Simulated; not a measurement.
## Wannier-function calculation of SiC

System: SiC (P6₃/mmc, 4 atoms in the cell).
Method: DFT, PBE, plane waves, PAW, no spin polarisation.

The structure was built on a prototype by a generator. The geometry comes from this level: r2SCAN. Figures and captions count atoms from 1; the log counts them from 0 in places.

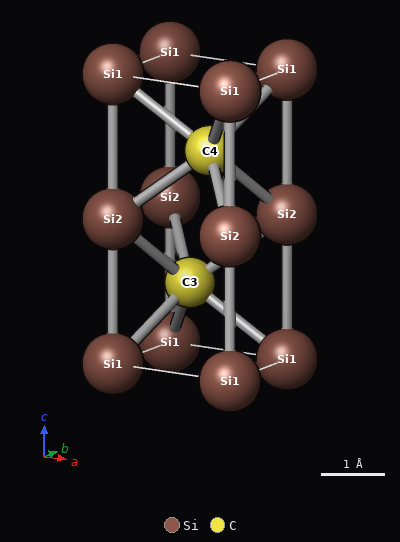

Figure 1. The input geometry (ball-and-stick view of the cell of the calculation, seen slightly off an axis; atoms are numbered from 1 in the order of the input). An atom can appear more than once, as a periodic image.

Input
```yaml
crystal:
  lattice:
    - [2.856852842, 0.0, 0.0]
    - [-1.428426421, 2.474107136, 0.0]
    - [0.0, 0.0, 4.7019938879]
  atoms:
    - { symbol: Si, position: [0.0, 0.0, 0.0] }
    - { symbol: Si, position: [0.0, 0.0, 0.5] }
    - { symbol: C, position: [0.3333333333, 0.6666666667, 0.25] }
    - { symbol: C, position: [0.6666666667, 0.3333333333, 0.75] }
kpoints:
  mp_grid: { grid: [9, 9, 4] }
  band_path:
    path:
      - [[0.0, 0.0, 0.0], [0.5, 3.935331752711e-17, -4.416903887987e-19], [0.3333333333333, 0.3333333333333, -2.944602591957e-19], [0.0, 0.0, 0.0], [9.554634512295e-37, 8.970308944741e-37, 0.5], [0.5, 3.939398050754e-17, 0.5], [0.3333333333333, 0.3333333333333, 0.5], [9.554634512295e-37, 8.970308944741e-37, 0.5]]
      - [[0.5, 3.939398050754e-17, 0.5], [0.5, 3.935331752711e-17, -4.416903887987e-19]]
      - [[0.3333333333333, 0.3333333333333, 0.5], [0.3333333333333, 0.3333333333333, -2.944602591957e-19]]
    npoints: 10
hamiltonian:
  xc: pbe
scf:
  occupations: { method: fermi_dirac, width: 0.02 }
  n_extra_bands: 6
output:
  forces: false
  stress: false
  eigenvalues: true
  wannier:
    kmesh: [7, 7, 7]
    projections: [{ species: C, l: p, shell: 2 }]
    minimise: true
    write_hr: true
    conv_tol: 1.0e-08
    max_iter: 1000
  write_density: true
  write_potential: true
  elf: true
  volumetric_format: npy
```

File wannier.win
```
! dft wannier90 interface
! projections by site (counted from 0) and shell: 2 2P, 3 2P
! states of the run's bands (counted from 1): combinations of 1-8
! their least projectability: 0.6577
num_bands = 6
num_wann  = 6
num_iter  = 2000
conv_tol = 1e-8
conv_window = 5
guiding_centres = true
write_hr = true

begin unit_cell_cart
Ang
        2.856852841973574                      0.0                      0.0
       -1.428426420986787       2.4741071360228855                      0.0
                      0.0                      0.0             4.7019938879
end unit_cell_cart

begin atoms_frac
Si                       0.0                      0.0                      0.0
Si                       0.0                      0.0                      0.5
C         0.3333333333333333       0.6666666666666666                     0.25
C         0.6666666666666666       0.3333333333333333                     0.75
end atoms_frac

mp_grid = 7 7 7
```

Launched with:
```bash
dft run input.yaml --threads 4 --pin off --max-ram 3686MiB --backend cpu --events-out ev --progress --plain --runs-dir out
```

Log
```
scf.n_extra_bands = 6 over 8 filled bands (N_el = 16.0): the run solves 14 bands
Engine: dft, aarch64-unknown-linux-gnu
Pseudopotentials: kind: paw
Pseudopotential: Si, paw, valence charge 4, recommended cutoff 420 eV (normal), Si.paw
Pseudopotential: C, paw, valence charge 4, recommended cutoff 420 eV (normal), C.paw
Functional definition: PBE
  parameter kappa = 0.804
  parameter beta = 0.06672455060314922
  exchange = pbe_x(kappa = kappa, mu = beta*pi^2/3)
  correlation = pbe_c(beta = beta)
Crystal: 4 atoms, lattice volume = 33.234 Å³
Basis set: ecut = 420 eV, 651 PW (Γ)
Bands: 14, of which v1, the nominal top of the filled ones, is band 8 counted from 1 (7 counted from 0)
Symmetry: 24 space group operations
Space group: P63/mmc (ITA 194), of the structure as read, at distance tolerance 3.2e-5 Å
k-points: 36 of 324
Non-local potential: Si, projectors of the file, l = 0: 2, l = 1: 2, l = 2: 2
Non-local potential: C, projectors of the file, l = 0: 2, l = 1: 2, l = 2: 1
PAW form: soft (Blöchl's): semilocal exchange-correlation on the pseudo side does not see the compensation charge
PAW one-centre angular grid: Si, 110 points (default); XC on 64 Gauss nodes
PAW one-centre angular grid: C, 110 points (default); XC on 64 Gauss nodes
Initial density: superposition of atomic densities (neutral atoms: chi_scale 0, normalization atom), corrected by the library's trained network
Initial wavefunctions: pseudopotential atomic-orbital guess
Functional: x = pbe(κ = 0.804, μ = 0.2195149727645171), c = pbe(β = 0.06672455060314922)
SCF iter   1: F=—  HF=-1771.185165 eV  |F-HF|=—  |Δ(HF+E_count)|=         —  Δρ=4.54e-3  dr2=4.58e-3  ethr=1.77e-3  ⟨swp⟩=5.9  Hψ=3208  notcnv=0  defer=1
preconditioner: auto → none  [insulator: Δε(μ)=0.192 eV  Ē_g=13.797 eV  σ=0.020 eV  W_gap=0.94  n_scr=2 (ndim 8)  ℏωp=25.8 eV  f_vac=0.000  D(μ)=0.30/eV (n_scr^D=0)  ε∞_Penn≈4.5]
SCF iter   2: F=—  HF=-1771.184970 eV  |F-HF|=—  |Δ(HF+E_count)|=   1.94e-4  Δρ=2.00e-3  dr2=7.33e-4  ethr=2.86e-5  ⟨swp⟩=2.5  Hψ=1197  notcnv=0  defer=60
SCF iter   3: F=—  HF=-1771.185181 eV  |F-HF|=—  |Δ(HF+E_count)|=   2.11e-4  Δρ=2.51e-4  dr2=9.97e-6  ethr=4.58e-6  ⟨swp⟩=2.3  Hψ=787  notcnv=0  defer=60
SCF iter   4: F=—  HF=-1771.185191 eV  |F-HF|=—  |Δ(HF+E_count)|=   9.16e-6  Δρ=7.03e-5  dr2=5.12e-7  ethr=6.23e-8  ⟨swp⟩=2.6  Hψ=738  notcnv=0  defer=60
iter 5 did not close the SCF: its close was put off for the readings that it lacked (scf_convergence_deferred on its scf_iter line)
SCF iter   5: F=-1771.185192 eV  HF=-1771.185192 eV  |F-HF|=1.09e-8  |Δ(HF+E_count)|=   1.28e-6  Δρ=9.28e-6  dr2=1.57e-8  ethr=3.20e-9  ⟨swp⟩=2.2  Hψ=694  notcnv=0  defer=60
SCF iter   6: F=-1771.185192 eV  HF=-1771.185192 eV  |F-HF|=5.59e-11  |Δ(HF+E_count)|=   1.64e-8  Δρ=6.48e-7  dr2=8.30e-11  ethr=9.82e-11  ⟨swp⟩=4.4  Hψ=2030  notcnv=0
SCF 1 converged in 6 iterations: F = -1771.185192 eV  dr2 = 8.30e-11
  greatest PAW one-centre occupation: 0.649 electrons in one spin orbital (limit 2), on the C atom at site 3 (counted from 0), in its partial waves of l = 0
```

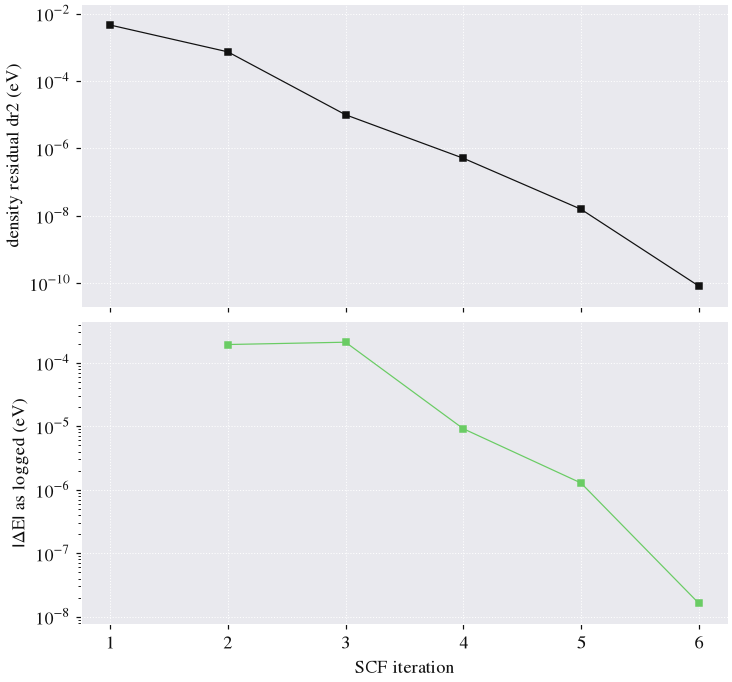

Figure 2. Convergence of the self-consistent field: density residual dr2 and size of the energy change against the SCF iteration. The residual falls at every step.

```
NSCF: frozen V_eff on 93 k-points
NSCF: frozen V_eff on 36 k-points
WARN: eigensolver did not converge in 3 slots of this pass, the one above among them; of largest residual over every band (k=27): 1 band(s) unlocked (lowest unlocked band 13, counted from 0; max residual 3.11e-4 eV among the unlocked bands, 3.11e-4 eV over every band); of lowest unlocked band (k=9): band 13
the Wannier pass solved 36 of the 343 points of its mesh, and has the states at the others by symmetry: states obtained by the crystal's operations at points that were solved too leave a residual of 2.60e-13 eV (read by the count's bands and the next), within 4.76e-6 eV
SCF converged after 6 iterations
Free energy (F): -1771.185192 eV
Harris-Foulkes:  -1771.185192 eV  (|F-HF|=5.59e-11)
Internal energy: -1771.184713 eV  (E = F + TS)
E sigma→0 (E₀):  -1771.184952 eV
Entropy (-TS):   -0.000479 eV (-0.120 meV/atom)
Fermi energy:    13.726505 eV
--- Per-component energies (eV) ---
  E_band       = 107.082206
  E_kinetic    = 280.097699
  E_local      = -111.209381  (includes V_loc(G=0)·N_el)
  E_nonlocal   = 99.925859
  E_hartree    = 39.452130
  E_xc         = -213.721943
  E_vxc        = -222.721375  (∫ρ·V_xc dr)
  E_paw        = -1223.579745  (= ΣΔE_a)
  E_vpaw       = -17.914964  (= ΣTr[D̂ρ^β])
  E_aug_tail   = 0.000023  (compensation charges beyond the density's cutoff)
  E_ewald      = -642.149355
  E_smearing   = -0.000479  (= −TS)
  E_closure    = 0.000000  (closes the sum)
  Σ components = -1771.185192   (vs F -1771.185192, Δ=0.00e0)
--- Band table (eV; the first three rows and the last of 36) ---
  k-point 0: bands = ["-4.4871", "0.5003", "2.4621", "13.0214", "13.0214", "13.5673", "13.5673", "14.0538", "19.2249", "19.6055", "21.6431", "22.0297", "22.0297", "23.5260"]
  k-point 1: bands = ["-4.1138", "-1.2266", "4.7995", "11.9827", "13.1397", "13.1397", "13.5346", "13.5346", "19.4266", "19.6353", "21.2681", "21.2681", "21.7218", "21.7218"]
  k-point 2: bands = ["-3.0069", "-3.0069", "8.3360", "8.3360", "13.3813", "13.3813", "13.3813", "13.3813", "19.6140", "19.6140", "20.8826", "20.8826", "20.8826", "20.8826"]
  k-point 35: bands = ["2.4467", "2.4467", "4.1928", "4.1928", "5.5972", "5.5972", "12.6635", "12.6635", "17.8504", "17.8504", "18.6354", "18.6354", "23.8318", "23.8318"]
Wannier search: line search 1 of at most 1000: gauge-dependent spread (as the search counts it) 0.7076113 Å², largest recent change 6.6e-2 Å² and fall left 3.8e-5 Å² against conv_tol 1.0e-8 Å², 0 stops escaped
```

File rho_z.tsv
```
# z_ang	rho[e/angstrom^3]
# format = dft-planar-average/11
# lattice	2.856852842	0.000000000	0.000000000
# lattice	-1.428426421	2.474107136	0.000000000
# lattice	0.000000000	0.000000000	4.701993888
# sites	4
# site	14	0.000000000	0.000000000	0.000000000
# site	14	0.000000000	0.000000000	2.350996944
# site	6	0.000000000	1.649404757	1.175498472
# site	6	1.428426421	0.824702379	3.526495416
0.000000	3.004387e-1
0.146937	3.148834e-1
0.293875	3.555818e-1
0.440812	4.159899e-1
0.587749	4.867040e-1
0.734687	5.553371e-1
0.881624	6.088212e-1
1.028561	6.395025e-1
1.175498	6.487732e-1
1.322436	6.395025e-1
1.469373	6.088212e-1
1.616310	5.553371e-1
1.763248	4.867040e-1
1.910185	4.159899e-1
2.057122	3.555818e-1
2.204060	3.148834e-1
2.350997	3.004387e-1
2.497934	3.148834e-1
2.644872	3.555818e-1
2.791809	4.159899e-1
2.938746	4.867040e-1
3.085683	5.553371e-1
3.232621	6.088212e-1
3.379558	6.395025e-1
3.526495	6.487732e-1
3.673433	6.395025e-1
3.820370	6.088212e-1
3.967307	5.553371e-1
4.114245	4.867040e-1
4.261182	4.159899e-1
4.408119	3.555818e-1
4.555057	3.148834e-1
```

File v_z.tsv
```
# z_ang	v_es[eV]	v_tot[eV]
# format = dft-planar-average/11
# xc	pbe
# density_cutoff_ev	1680
# datasets	Si=:simpson_from_first_knot:soft	C=:simpson_from_first_knot:soft
# lattice	2.856852842	0.000000000	0.000000000
# lattice	-1.428426421	2.474107136	0.000000000
# lattice	0.000000000	0.000000000	4.701993888
# sites	4
# site	14	0.000000000	0.000000000	0.000000000
# site	14	0.000000000	0.000000000	2.350996944
# site	6	0.000000000	1.649404757	1.175498472
# site	6	1.428426421	0.824702379	3.526495416
0.000000	-2.265386e0	-1.475159e1
0.146937	-1.624671e0	-1.409938e1
0.293875	1.116033e-1	-1.232521e1
0.440812	2.470977e0	-9.896228e0
0.587749	4.501750e0	-7.915180e0
0.734687	5.210507e0	-7.480440e0
0.881624	4.545088e0	-8.395967e0
1.028561	3.421241e0	-9.649883e0
1.175498	2.915737e0	-1.021644e1
1.322436	3.421241e0	-9.649883e0
1.469373	4.545088e0	-8.395967e0
1.616310	5.210507e0	-7.480440e0
1.763248	4.501750e0	-7.915180e0
1.910185	2.470977e0	-9.896228e0
2.057122	1.116033e-1	-1.232521e1
2.204060	-1.624671e0	-1.409938e1
2.350997	-2.265386e0	-1.475159e1
2.497934	-1.624671e0	-1.409938e1
2.644872	1.116033e-1	-1.232521e1
2.791809	2.470977e0	-9.896228e0
2.938746	4.501750e0	-7.915180e0
3.085683	5.210507e0	-7.480440e0
3.232621	4.545088e0	-8.395967e0
3.379558	3.421241e0	-9.649883e0
3.526495	2.915737e0	-1.021644e1
3.673433	3.421241e0	-9.649883e0
3.820370	4.545088e0	-8.395967e0
3.967307	5.210507e0	-7.480440e0
4.114245	4.501750e0	-7.915180e0
4.261182	2.470977e0	-9.896228e0
4.408119	1.116033e-1	-1.232521e1
4.555057	-1.624671e0	-1.409938e1
```

File wannier.spreads.toml
```
omega_i_ang2 = 14.717151812139363
omega_d_ang2 = 0.05601035244264634
omega_od_ang2 = 0.6512722086998578
omega_total_ang2 = 15.424434373281867
least_projectability = 0.6576761285743482
b_vectors_match_mmn = true
n_iter = 29
converged = true
rejected_fitted_steps = 1

[[wannier]]
r = [0.10915983855495792, 1.537935235826896, 1.1754984719787749]
spread = 2.506559107117011

[[wannier]]
r = [1.5375862569309335, 0.9361719029190807, 3.5264954159267266]
spread = 2.506559107142145

[[wannier]]
r = [1.3141621602862716, 0.7132261039366397, 3.526495415928611]
spread = 2.5070747760557985

[[wannier]]
r = [-0.11426426330322868, 1.7608810296189261, 1.175498471977931]
spread = 2.5070747760955374

[[wannier]]
r = [1.4286519868516354, 0.8247021626588843, 3.5264954159322817]
spread = 2.6985833034292064

[[wannier]]
r = [0.00022556586284299985, 1.6494049733555332, 1.1754984719812682]
spread = 2.69858330344052

[[curvature_check]]
after_line_search = 8
omega_tilde_before_ang2 = 0.7074805337582283
krylov_steps = 26
lowest_ritz_value_ang2 = -0.00157094792448169
residual_ang2 = 7.232689511325043e-15
settled = true
first_negative_step = 5
curvature_along_ang2 = -0.00157094792448169
angle_rad = 0.23588452768244608
omega_tilde_after_ang2 = 0.7074007914157228
outcome = "escaped"

[[curvature_check]]
after_line_search = 29
omega_tilde_before_ang2 = 0.7072825611425041
krylov_steps = 28
lowest_ritz_value_ang2 = 1.3845519333955615e-7
residual_ang2 = 8.874614891678386e-16
settled = true
outcome = "no-negative-curvature"
```

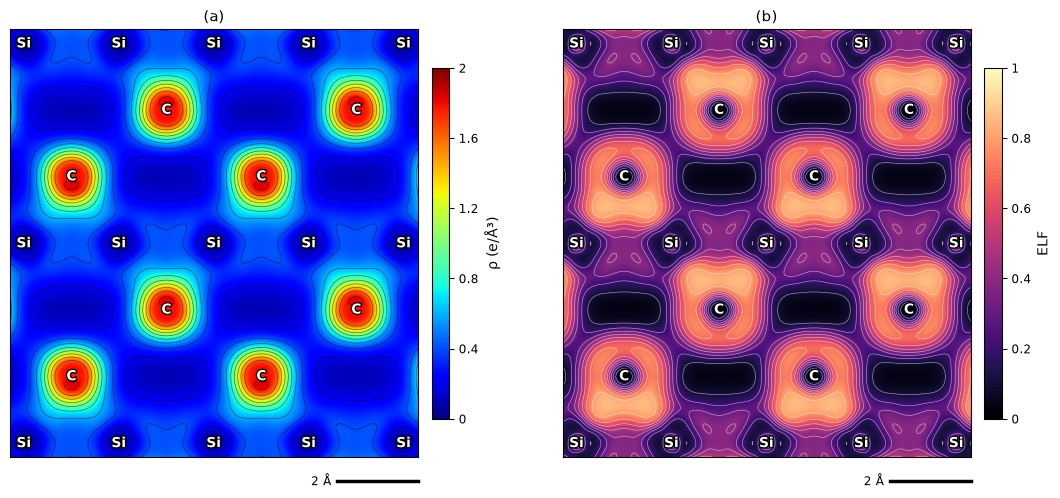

Figure 3. (a) valence pseudo-density; (b) ELF on the (110) plane of the conventional cell. Atoms in the plane: Si and C. Si–Si (2.35 Å): the density is about 0.41 e/Å³ at the midpoint, a local maximum along the line; the ELF is about 0.40 at the midpoint. Away from the nuclei the density in this plane falls to 0.1 e/Å³ at its lowest. In a PAW calculation such maps are meaningful between the atoms, not at the nuclei.

Summary

| quantity | value |
| --- | --- |
| outcome | converged |
| space group (tolerance 0.01 Å) | P6₃/mmc (194) |
| electrons treated | 16 |
| free energy | −1771.1852 eV |
| total spread of the Wannier functions | 15.424 Å² |
| Fermi energy | 13.727 eV |
| band gap | none (metallic) |
| hardware | 4 threads of Arm Neoverse V1, 24 GiB of memory available, shared host |
| wall time | 1.4 s (CPU time 4.5 s) |
| peak memory | 0.29 GiB |

Settings chosen away from the usual ones: mesh. Warnings of the run: the eigensolver left some states unconverged.
